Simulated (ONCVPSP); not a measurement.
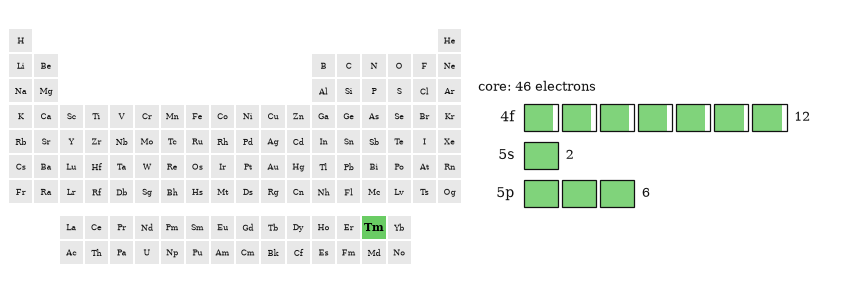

Left, the place of thulium in the periodic table; right, the valence shells of the reference configuration: a box for each of the 2l + 1 orbitals, shaded by the share of the shell that is filled, with the electron count at the right.

# Run report: Tm, pseudopotential generation

- system: thulium (Tm, Z = 69), core [Kr] 4d10, reference valence 4f12 5s2 5p6 (an ion of charge +3), valence charge 23.
- method: ONCV potential, PBE, scalar-relativistic, made with ONCVPSP 4.0.1

### Input
```
# ATOM AND REFERENCE CONFIGURATION
# atsym  z   nc   nv     iexc    psfile
  Tm 69.00    9    3        4      upf
#
#   n    l    f
    1    0    2.00
    2    0    2.00
    2    1    6.00
    3    0    2.00
    3    1    6.00
    3    2   10.00
    4    0    2.00
    4    1    6.00
    4    2   10.00
    4    3   12.00
    5    0    2.00
    5    1    6.00
#
# PSEUDOPOTENTIAL AND OPTIMIZATION
# lmax
    3
#
#   l,   rc,      ep,       ncon, nbas, qcut
    0    1.60    0.00    4    8    5.40
    1    1.22    0.00    4    7    5.70
    2    1.56    0.13    4    7    4.60
    3    0.74    0.00    3    7   16.70
#
# LOCAL POTENTIAL
# lloc, lpopt,  rc(5),   dvloc0
    4    5    0.48    0.00
#
# VANDERBILT-KLEINMAN-BYLANDER PROJECTORs
# l, nproj, debl
    0    1    1.60
    1    2    2.20
    2    1    2.70
    3    2    1.80
#
# MODEL CORE CHARGE
# icmod, fcfact, rcfact
    0    0.00    0.00
#
# LOG DERIVATIVE ANALYSIS
# epsh1, epsh2, depsh
   -5.00    5.00    0.04
#
# OUTPUT GRID
# rlmax, drl
    6.00    0.01
#
# TEST CONFIGURATIONS
# ncnf
    4
# nvcnf
#   n    l    f
    4
    4    3   13.00
    5    0    2.00
    5    1    6.00
    6    0    2.00
#
    4
    4    3   13.00
    5    0    2.00
    5    1    6.00
    6    0    1.00
#
    3
    4    3   13.00
    5    0    2.00
    5    1    6.00
#
    5
    4    3   12.00
    5    0    2.00
    5    1    6.00
    5    2    1.00
    6    0    2.00
#
```

Command:
```bash
oncvpsp.x < Tm.dat > Tm.out
```

### The program's output (extracts)
```
ONCVPSP  (Optimized Norm-Conservinng Vanderbilt PSeudopotential)
scalar-relativistic version 4.0.1

#   n    l    f        energy (Ha)
    1    0    2.00    -2.1801529E+03
    2    0    2.00    -3.6884913E+02
    2    1    6.00    -3.2578042E+02
    3    0    2.00    -8.3873210E+01
    3    1    6.00    -7.0834266E+01
    3    2   10.00    -5.4747602E+01
    4    0    2.00    -1.7520224E+01
    4    1    6.00    -1.3232608E+01
    4    2   10.00    -7.5406255E+00
    4    3   12.00    -1.3134386E+00
    5    0    2.00    -3.0820288E+00
    5    1    6.00    -2.0667710E+00

Reference configufation results
  iterations    23
  all-electron total energy (Ha)   -1.35658164D+04

Begin loop to  construct optimized pseudo wave functions
and semi-local pseudopoentials for all angular momenta

Calculating optimized projector #   1

 for l=   0

    Fraction of norm inside rc  0.843690
    Optimizing pswf for qcut=   5.39 a_B^-1,  ecut=  14.54 Ha
    Residual kinetic energy error=  1.89D-03 Ha

    Energy error per electron        Cutoff
         Ha          eV             Ha
         0.01000     0.27211       11.48
         0.00100     0.02721       22.04
         0.00010     0.00272       65.80
         0.00001     0.00027       84.82

   Wellstate for l =  1  n =  7
     eigenvalue =   0.1332
     asymptotic potential =   0.6332
     half-point radius =  4.0321

Calculating optimized projector #   1

 for l=   1

    Fraction of norm inside rc  0.369609
    Optimizing pswf for qcut=   5.69 a_B^-1,  ecut=  16.18 Ha
    Residual kinetic energy error=  1.38D-02 Ha

    Energy error per electron        Cutoff
         Ha          eV             Ha
         0.01000     0.27211       17.42
         0.00100     0.02721       65.95
         0.00010     0.00272       88.98
         0.00001     0.00027      101.10

Calculating optimized projector #   2

 for l=   1

    Fraction of norm inside rc  0.032677
    Optimizing pswf for qcut=   5.69 a_B^-1,  ecut=  16.18 Ha
    Residual kinetic energy error=  3.37D-03 Ha

    Energy error per electron        Cutoff
         Ha          eV             Ha
         0.01000     0.27211        7.35
         0.00100     0.02721       37.90
         0.00010     0.00272      123.66
         0.00001     0.00027      143.29

WARNING wellstate: moderately localized bound state found for n= 5 l=  2
WARNING scattering state with energy  0.05000000
WARNING will be used for the first projector

   Wellstate for l =  2  n =  6
     eigenvalue =   0.0500
     asymptotic potential =   0.5500
     half-point radius =  2.8437

Calculating optimized projector #   1

 for l=   2

    Fraction of norm inside rc  0.090863
    Optimizing pswf for qcut=   4.61 a_B^-1,  ecut=  10.63 Ha
    Residual kinetic energy error=  7.41D-04 Ha

    Energy error per electron        Cutoff
         Ha          eV             Ha
         0.01000     0.27211        7.52
         0.00100     0.02721       10.23
         0.00010     0.00272       15.49
         0.00001     0.00027       35.44

   Wellstate for l =  3  n =  5
     eigenvalue =   0.4866
     asymptotic potential =   0.9866
     half-point radius =  2.0416

Calculating optimized projector #   1

 for l=   3

    Fraction of norm inside rc  0.599878
    Optimizing pswf for qcut=  16.72 a_B^-1,  ecut= 139.77 Ha
    Residual kinetic energy error=  9.03D-03 Ha

    Energy error per electron        Cutoff
         Ha          eV             Ha
         0.01000     0.27211      139.02
         0.00100     0.02721      403.28

Calculating optimized projector #   2

 for l=   3

    Fraction of norm inside rc  0.032872
    Optimizing pswf for qcut=  16.72 a_B^-1,  ecut= 139.77 Ha
    Residual kinetic energy error=  8.77D-04 Ha

    Energy error per electron        Cutoff
         Ha          eV             Ha
         0.01000     0.27211      115.32
         0.00100     0.02721      138.71
         0.00010     0.00272      270.16
         0.00001     0.00027      673.02

Construct Vanderbilt / Kleinmman-Bylander projectors

B matrix Hermiticity error, ll=   1
   1   2   -1.8922E-04

  Orthonormal projector coefficients  3.4229E+01  5.8042E+00

B matrix Hermiticity error, ll=   3
   1   2    3.7844E-04

  Orthonormal projector coefficients -3.2483E+01 -1.7524E+01

Pseudoatom total energy -212.346818

Diagnostic tests using Vanderbilt-Kleinman-Bylander pseudopotentials
  1 or more projectors used as specified by nproj input data

   l    rcore       rmatch      e in        delta e   norm test  slope test

   0   1.6001742   1.6487589  -3.0820288  -0.0000055   0.9999953   1.0000032

   1   1.2225261   1.2596446  -2.0667710  -0.0000047   1.0001266   1.0003402
   1   1.2225261   1.2596446   0.1332290   0.0000315   1.0004500   1.0004500

   2   1.5623392   1.6097752   0.0500000   0.0000165   1.0000053   1.0000053

   3   0.7440904   0.7666826  -1.3134386  -0.0006789   1.0003258   0.9994539
   3   0.7440904   0.7666826   0.4865614  -0.0009627   1.0007021   1.0007021

 Testing for bound ghosts
   n   l    E NL Schr. Eq   E Basis Diag.   E Cutoff

       0                      -55.175539     73.91  WARNING - GHOST(-)
       0                       -6.794671     73.91  WARNING - GHOST(-)
   1   0       -3.082034       -3.082011     73.91

       1                      -22.899000    147.71  WARNING - GHOST(-)
   2   1       -2.066776       -2.062605    147.71

       2                       -9.373165     75.77  WARNING - GHOST(-)
   3   2       -0.922341       -0.911025     75.77

   4   3       -1.314117       -1.281393    534.02

 Testing for highly-localized positive-energy ghosts
       l    <radius>/rc     E Basis Diag.   E Cutoff

Test configuration 0

   n   l     f        eae           eps        diff
   1   0  2.0000-2180.15291592
   2   0  2.0000 -368.84913064
   2   1  6.0000 -325.78042020
   3   0  2.0000  -83.87320986
   3   1  6.0000  -70.83426642
   3   2 10.0000  -54.74760226
   4   0  2.0000  -17.52022443
   4   1  6.0000  -13.23260815
   4   2 10.0000   -7.54062554
   4   3 12.0000   -1.31343857   -1.31411745   -6.79D-04
   5   0  2.0000   -3.08202884   -3.08203437   -5.53D-06
   5   1  6.0000   -2.06677096   -2.06677567   -4.71D-06

    Total energies and differences
      AE_ref= -1.35658164D+04  AE_tst= -1.35658164D+04  dif=  0.00D+00
      PS_ref= -2.12346818D+02  PS_tst= -2.12346818D+02  dif= -1.99D-13
      PSP excitation error=  1.99D-13

Test configuration 1

   n   l     f        eae           eps        diff
   1   0  2.0000-2178.93609947
   2   0  2.0000 -367.61628985
   2   1  6.0000 -324.54971349
   3   0  2.0000  -82.61978265
   3   1  6.0000  -69.58121505
   3   2 10.0000  -53.49640534
   4   0  2.0000  -16.27494387
   4   1  6.0000  -11.99159863
   4   2 10.0000   -6.30644257
   4   3 13.0000   -0.11362534   -0.10997100    3.65D-03
   5   0  2.0000   -1.96153229   -1.95818249    3.35D-03
   5   1  6.0000   -0.98861819   -0.99114459   -2.53D-03
   6   0  2.0000   -0.14239114   -0.14254630   -1.55D-04

    Total energies and differences
      AE_ref= -1.35658164D+04  AE_tst= -1.35674707D+04  dif= -1.65D+00
      PS_ref= -2.12346818D+02  PS_tst= -2.13997588D+02  dif= -1.65D+00
      PSP excitation error= -3.54D-03

Test configuration 2

   n   l     f        eae           eps        diff
   1   0  2.0000-2179.18145025
   2   0  2.0000 -367.86067234
   2   1  6.0000 -324.79423569
   3   0  2.0000  -82.86282491
   3   1  6.0000  -69.82428369
   3   2 10.0000  -53.73959894
   4   0  2.0000  -16.51851293
   4   1  6.0000  -12.23538089
   4   2 10.0000   -6.55051365
   4   3 13.0000   -0.35825179   -0.35458911    3.66D-03
   5   0  2.0000   -2.20891240   -2.20555792    3.35D-03
   5   1  6.0000   -1.23549232   -1.23823026   -2.74D-03
   6   0  1.0000   -0.33684283   -0.33721518   -3.72D-04

    Total energies and differences
      AE_ref= -1.35658164D+04  AE_tst= -1.35672322D+04  dif= -1.42D+00
      PS_ref= -2.12346818D+02  PS_tst= -2.13759868D+02  dif= -1.41D+00
      PSP excitation error= -2.85D-03

Test configuration 3

   n   l     f        eae           eps        diff
   1   0  2.0000-2179.47041479
   2   0  2.0000 -368.14770883
   2   1  6.0000 -325.08147354
   3   0  2.0000  -83.14768073
   3   1  6.0000  -70.10917674
   3   2 10.0000  -54.02468626
   4   0  2.0000  -16.80419009
   4   1  6.0000  -12.52137679
   4   2 10.0000   -6.83692581
   4   3 13.0000   -0.64510349   -0.64167525    3.43D-03
   5   0  2.0000   -2.49923713   -2.49603538    3.20D-03
   5   1  6.0000   -1.52370586   -1.52686770   -3.16D-03

    Total energies and differences
      AE_ref= -1.35658164D+04  AE_tst= -1.35667874D+04  dif= -9.71D-01
      PS_ref= -2.12346818D+02  PS_tst= -2.13314491D+02  dif= -9.68D-01
      PSP excitation error= -3.33D-03

Test configuration 4

psatom: WARNING lschvkbb convergence error n,l,iter=   3   2  49
ea(ii),et,emin,emax -1.346835E-01 -1.212152E-01 -1.212152E-01 -1.212152E-01
run_config: WARNING for fully non-local PS atom, stg. 2
 WARNING no output for configuration 5
```

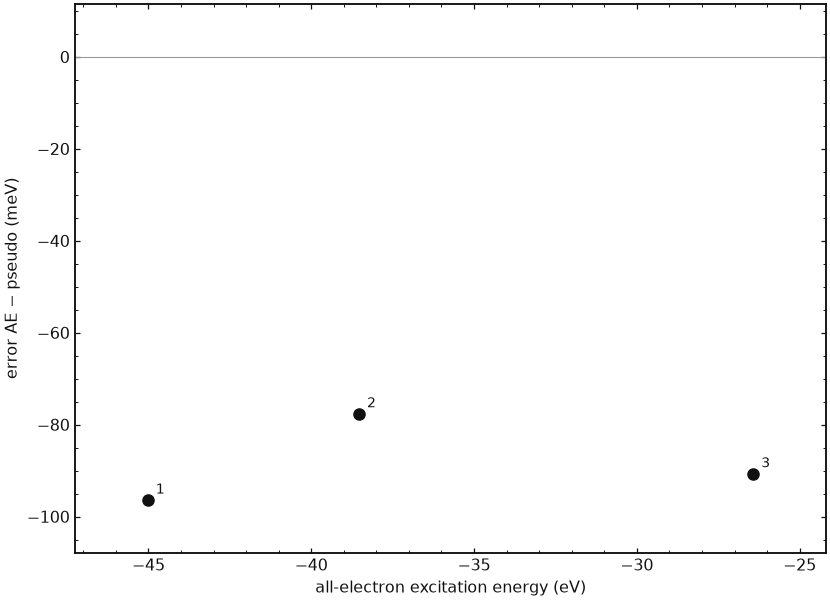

Errors, all-electron minus pseudo, of the energies of valence configurations relative to the unpolarised reference 4f12 5s2 5p6. Points: 1 = 4f13 5s2 5p6 6s2; 2 = 4f13 5s2 5p6 6s1; 3 = 4f13 5s2 5p6. Not all tests gave a result: 1 of 4 tests not solved.

- Worst configuration: 4f13 5s2 5p6 6s2 (neutral): the error is -96 meV on an all-electron energy of -45.02 eV relative to the reference, or 0.21 %.
- Configurations within 10 meV and within 50 meV: 0 and 0 of 3.
- Errors in meV: 4f13 5s2 5p6 6s2: -96; 4f13 5s2 5p6 6s1: -78; 4f13 5s2 5p6: -91. The potential isn't sound: its ghost test gives GHOST(-) flagged for s at -1501.4 eV, s at -184.9 eV, p at -623.1 eV, d at -255.1 eV; no localised positive-energy state flagged.

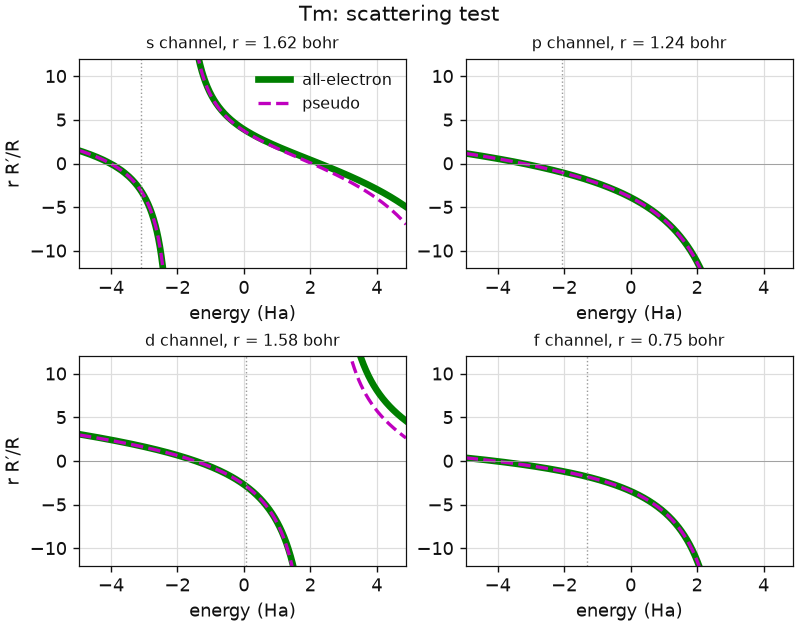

Logarithmic derivatives r R′/R at the test radius against energy, all-electron atom (solid) and pseudo-atom (dashed). Here R(r) is the radial function. The dotted line marks the reference energy of the channel.

- Zeros of the logarithmic derivative: s: all-electron -4.0 and 2.3 Ha, pseudo -4.0 and 2.0 Ha; p: all-electron -3.2 Ha, pseudo -3.2 Ha; d: all-electron -1.5 Ha, pseudo -1.5 Ha; f: all-electron -4.1 Ha, pseudo -4.1 Ha.
- Poles, where the radial function vanishes at the test radius: s: all-electron at -2.0 Ha, pseudo at -2.0 Ha; p: all-electron at 3.9 Ha, pseudo at 3.8 Ha; d: all-electron at 2.4 Ha, pseudo at 2.3 Ha; f: all-electron at 3.4 Ha, pseudo at 3.4 Ha.
- Ghost states: the plot shows none: pseudo and all-electron curves have the same branches in all channels drawn. The separate test gives: GHOST(-) flagged for s at -1501.4 eV, s at -184.9 eV, p at -623.1 eV, d at -255.1 eV; no localised positive-energy state flagged. The bound ghosts lie below the range of the plot.

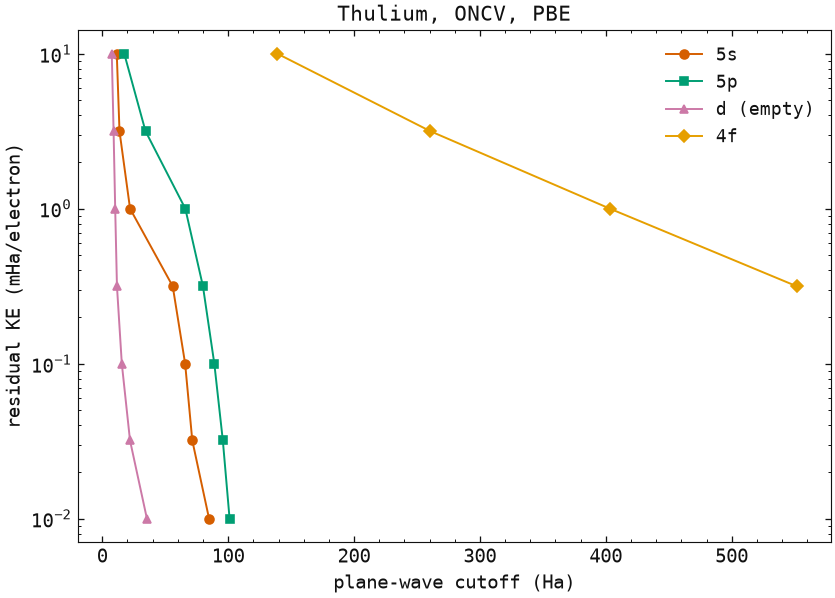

Residual kinetic energy of the pseudo-waves (the first of each channel, and further valence shells) beyond the plane-wave cutoff, as the generator prints it.

- Hardest wave at 1 mHa per electron: 4f, with rc = 0.74 bohr and qcut = 16.7 1/bohr. The optimisation minimises, but can't always remove, the kinetic energy above qcut²/2 = 139.4 Ha, and a larger rc would as a rule soften the wave at some cost in transferability.
- Cutoffs for the occupied states: 403 Ha for 1 mHa and more than the generator's table reaches for 0.1 mHa per electron. The first is set by 4f.
- Cutoffs for 1 mHa per electron: 4f: 403 Ha; 5p: 66 Ha; 5s: 22 Ha; d (empty): 10 Ha.

### Results in brief

- outcome: generated, with a ghost state
- cutoffs needed: 403 Ha and more than the generator's table reaches (the cutoffs at which the residual kinetic energy of the hardest occupied pseudo-wave falls to 1 and 0.1 mHa per electron)
- ghost test: GHOST(-) flagged for s at -1501.4 eV, s at -184.9 eV, p at -623.1 eV, d at -255.1 eV; no localised positive-energy state flagged
- configuration tests: 1 of 4 tests not solved
- largest excitation error among the tests solved: -96 meV (all-electron minus pseudo) for 4f13 5s2 5p6 6s2
- range over which the phases arctan(r R′/R) at the test radius agree within 0.05 rad (a looser test near the poles than one of phase shifts): s: up to about 1.0 Ha; p: over the whole range computed; d: up to about 4.0 Ha; f: over the whole range computed
- hardware: 1 CPU thread, shared host
- wall time: 4 s

### Notes

The potential has a bound ghost state, so it can't be used as it stands. Warnings of the program, in the generation or the tests: wellstate: moderately localized bound state found for n= 5 l= 2; psatom: WARNING lschvkbb convergence error n,l,iter= 3 2 49.
